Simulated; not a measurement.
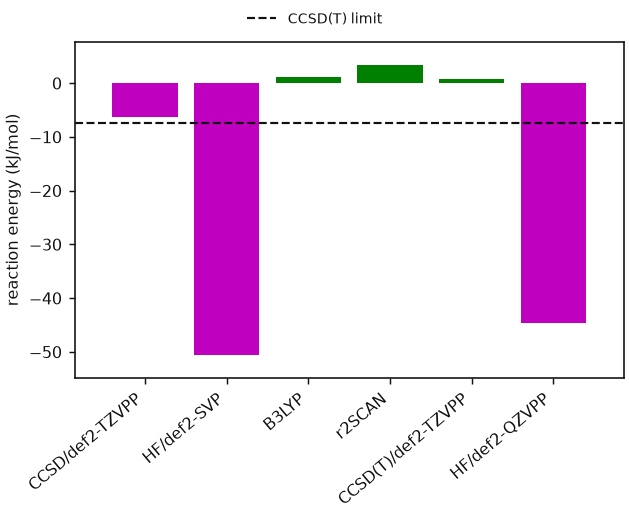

Electronic reaction energy of CH₃BrCd ([CH3][Cd][Br]) + SiBrF (F[Si]Br) [singlet] → CdBr₂ ([Br][Cd][Br]) + CH₃FSi (C[Si]F) [singlet] (SMILES in brackets) at several levels (functionals in def2-TZVPP unless a basis is named), isolated molecules at PBE0-D4 triple-zeta geometries, minima by their frequencies, no zero-point or thermal terms. The line is frozen-core CCSD(T) at the basis limit (MP2 extrapolated from triple and quadruple zeta, plus CCSD(T) less MP2 in a smaller set). The distance of CCSD/def2-TZVPP, HF/def2-SVP and CCSD(T)/def2-TZVPP to the limit includes basis error. Core potentials past Kr. The limit lies 8.2 kJ/mol from CCSD(T)/def2-TZVPP, so the line itself is uncertain by a part of that.

Which level comes closest to the line (CCSD(T) limit), and which misses most?

Closest CCSD/def2-TZVPP (−6.3 kJ/mol), against −7.4 kJ/mol; farthest HF/def2-SVP (−50.6 kJ/mol).

What range do the values span, the line included?

From −50.6 kJ/mol (HF/def2-SVP) to 3.4 kJ/mol (r2SCAN).

Caveats: no scalar relativity up to krypton; outer-core shells are correlated without core-valence functions, which makes the correlated values less sure.
